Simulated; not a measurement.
**CH₅AlBN: density, localisation and related maps**

Input file:

```
crystal:
  periodic: [false, false, false]
  atoms:
    - { symbol: B, position_ang: [-0.8604, 1.6676, -1.2946] }
    - { symbol: Al, position_ang: [-0.2443, 0.1562, -0.1232] }
    - { symbol: C, position_ang: [0.6975, -1.3919, 0.3927] }
    - { symbol: "N", position_ang: [-0.0366, -0.8729, 1.498] }
    - { symbol: H, position_ang: [-0.5172, 1.8113, -2.4339] }
    - { symbol: H, position_ang: [-1.6805, 2.5108, -0.8747] }
    - { symbol: H, position_ang: [0.3888, -2.365, 0.0274] }
    - { symbol: H, position_ang: [1.8563, -1.267, 0.6021] }
    - { symbol: H, position_ang: [0.485, -0.2955, 2.1892] }
basis:
  gaussian: { orbitals: def2-SVP }
hamiltonian:
  xc: pbe0
  dispersion: d4
relax:
  f_tol: 0.015
  max_steps: 40
output:
  orbitals: {}
```

Launched as:

```sh
dft run input.yaml --threads 1 --pin off --max-ram 2048MiB --backend cpu --events-out ev --progress --plain --runs-dir out
```

The fields are those of the relaxed geometry.

Level of theory: RKS PBE0-D4/def2-SVP.

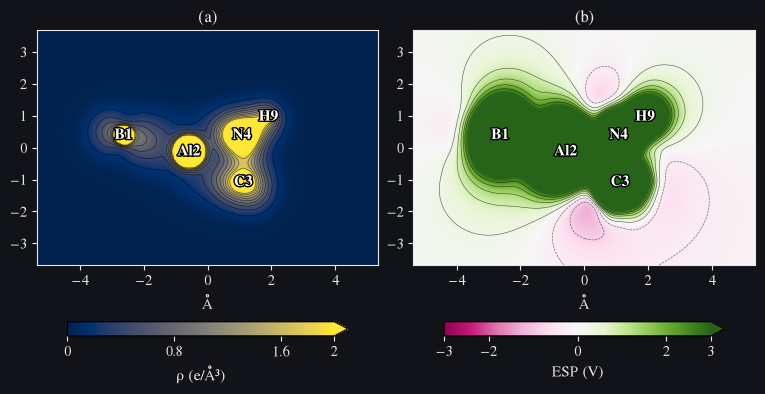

Figure 1. (a) electron density; (b) molecular electrostatic potential on the plane of atoms C3, N4 and H9.

**Interpret the plot.**

- Atoms in the plane: B, Al, C, N and H.
- C–N (1.47 Å): ρ at the midpoint is about 1.8 e/Å³.
- Al–N (1.74 Å): ρ at the midpoint is about 0.78 e/Å³.
- C–Al (1.96 Å): ρ at the midpoint is about 0.6 e/Å³.
- Al–B (2.10 Å): the density is about 0.6 e/Å³ at the midpoint.
- N–H (1.01 Å): ρ is about 2.8 e/Å³ halfway.
- In this plane, outside the dense part of the molecule, the potential is most negative (−1.2 V) near C3.

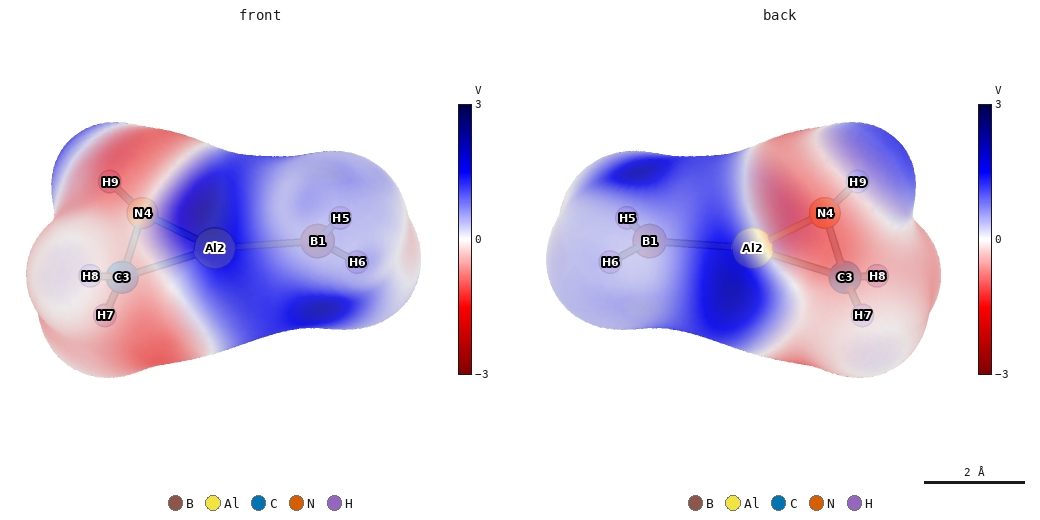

Figure 2. The electrostatic potential painted on the density surface at 0.002 e/bohr³, seen from the front and from behind; red is negative and blue positive.

**Describe the electrostatic potential map.**

The most negative region (about −1.0 V) lies over C3 and N4, the most positive (about +2.1 V) over B1 and Al2.

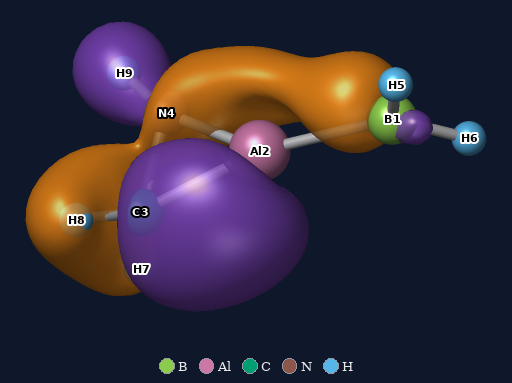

Figure 3. The HOMO−1 at ±0.1 Å⁻³ᐟ² (orange and purple are the two phases), seen at a tilt.

**What is the character of this orbital?**

It lies mainly on C3 (about 45 %), Al2 (about 25 %) and N4 (about 10 %). Its energy is −6.36 eV.

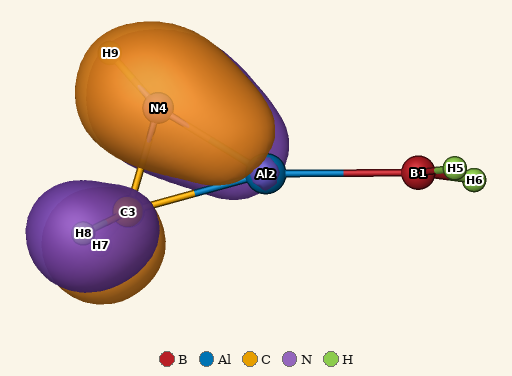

Figure 4. The HOMO at ±0.1 Å⁻³ᐟ² (orange and purple are the two phases), seen across its widest extent.

**Describe this orbital and give its energy.**

By Hirshfeld shares it lies mainly on N4 (about 60 %), Al2 (about 10 %), C3 (about 10 %), H8 (about 5 %) and H7 (about 5 %). Its energy is −6.20 eV.

The PBE0-D4/def2-SVP relaxation behind this (9 atoms in its input) took 64 s of wall time on one thread (processor not recorded). The program was a development build.
